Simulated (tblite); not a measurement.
# C₃F₄ (charge +1): frequency calculation

- system: C₃F₄, charge +1, multiplicity 2, SMILES FC(F)=C(F)[C]=[F+]
- method: GFN2-xTB harmonic vibrations, gas phase (tblite 0.8.0)

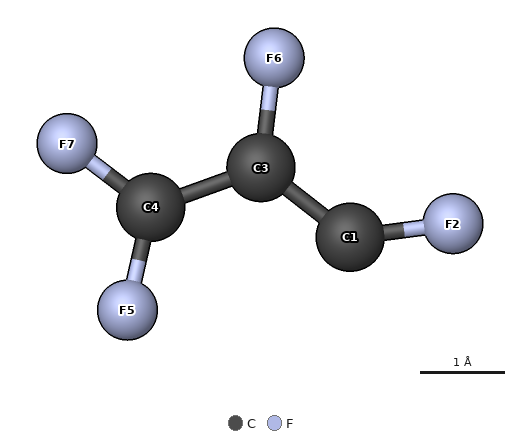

The input geometry (ball-and-stick view, seen on its broad side; atoms are numbered from 1 in the order of the input). Bond lengths as drawn: C–C 1.36 to 1.41 Å and C–F 1.25 to 1.33 Å.

## Summary

| quantity | value |
| --- | --- |
| outcome | converged |
| total energy | −670.4233 eV |
| zero-point energy | 15.5820 kcal/mol |
| hardware | 1 CPU thread, shared host |
| peak memory | 0.53 GiB |

## The input
```
{"job": {"kind": "ir", "xc": "GFN2-xTB", "basis": "xTB"}, "charge": 1, "multiplicity": 2}
C     -1.246554     0.085438    -0.628590
F     -2.300172    -0.251731    -1.205742
C     -0.257252    -0.589620     0.017290
C      0.852183     0.071854     0.587167
F      0.999765     1.332323     0.540254
F     -0.296040    -1.914489     0.137329
F      1.780624    -0.544941     1.186035
```

The first line tells a small driver script what to run in tblite; the rest is the geometry in Å.

Run as:
```bash
OMP_NUM_THREADS=1 python <driver script> task.json out
```

## What the program printed
```
mode    cm-1     km/mol
  1     104.0      0.14
  2     133.7      1.91
  3     212.5      5.57
  4     227.5     11.94
  5     384.6      1.93
  6     422.8      6.49
  7     480.5      0.92
  8     591.6     14.94
  9     608.8     18.25
 10     817.8      6.64
 11    1116.0    148.01
 12    1226.2     80.54
 13    1416.4    267.09
 14    1494.7    731.11
 15    1662.6    451.53
ZPE 65.194  H(298)-E 84.974  G(298)-E -18.402 kJ/mol  S 346.72 J/(mol K)
```

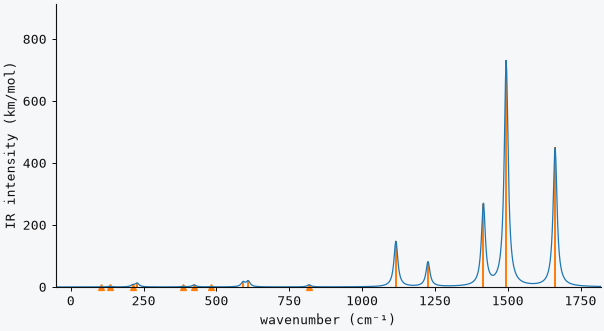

Harmonic infrared spectrum, unscaled: sticks (degenerate modes added up, dark ones marked on the axis) with a Lorentzian envelope of 16 cm⁻¹ full width, scaled to the tallest stick. 15 modes from 104 to 1663 cm⁻¹, none imaginary. The strongest line is at 1495 cm⁻¹ (731 km/mol). All modes, in cm⁻¹ (km/mol): 104 (0.1), 134 (1.9), 212 (5.6), 228 (11.9), 385 (1.9), 423 (6.5), 480 (0.9), 592 (14.9), 609 (18.2), 818 (6.6), 1116 (148), 1226 (81), 1416 (267), 1495 (731), 1663 (452).

The GFN2-xTB harmonic vibrations run behind this (7 atoms in its input) took 0.16 s on one thread of Arm Neoverse V1. The machine was shared with other jobs, which can slow a run.
